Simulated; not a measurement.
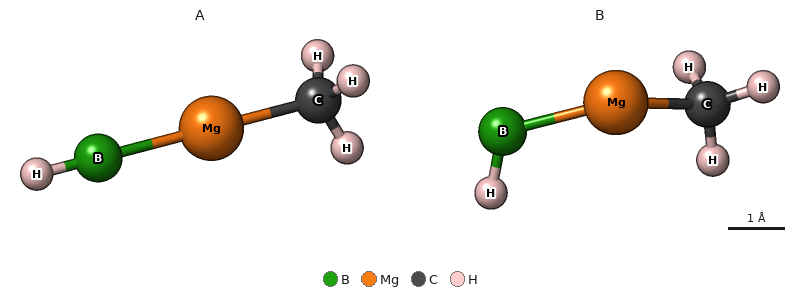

Two geometries of CH$_{4}$BMg (multiplicity 2), drawn at one scale. One is the start of a relaxation, the other its converged end. A ball-and-stick model, seen from a free direction.

Computed with UKS PBE0-D4/def2-TZVP. Settings: force threshold 0.005 eV/Å; at most 200 steps.

Which geometry has the lower energy?

Structure A is the relaxed one. The energy falls by 14.9 kcal/mol in 12 accepted moves (13 points after the start). The largest force component goes from 1.3 to 0.0018 eV/Å. The line search rejected the trial step at point 11 of the run, counted from 0. An H atom moves most after the best rigid fit: 1.32 Å. By element the largest moves are H 1.32 Å, Mg 1.02 Å, B 0.49 Å, C 0.25 Å. Near-neighbour distances that change, for instance: B–Mg 2.123 → 2.201 Å, C–Mg 2.155 → 2.082 Å, B–H 1.186 → 1.196 Å, C–H 1.091 → 1.095 Å. Bond angles that change, for instance: Mg–B–H 116.5° → 180.0°, B–Mg–C 128.8° → 179.9°, Mg–C–H 121.3° → 111.9°. Cost: 2.1 min on 2 threads of Intel Xeon Platinum 8488C (shared host).
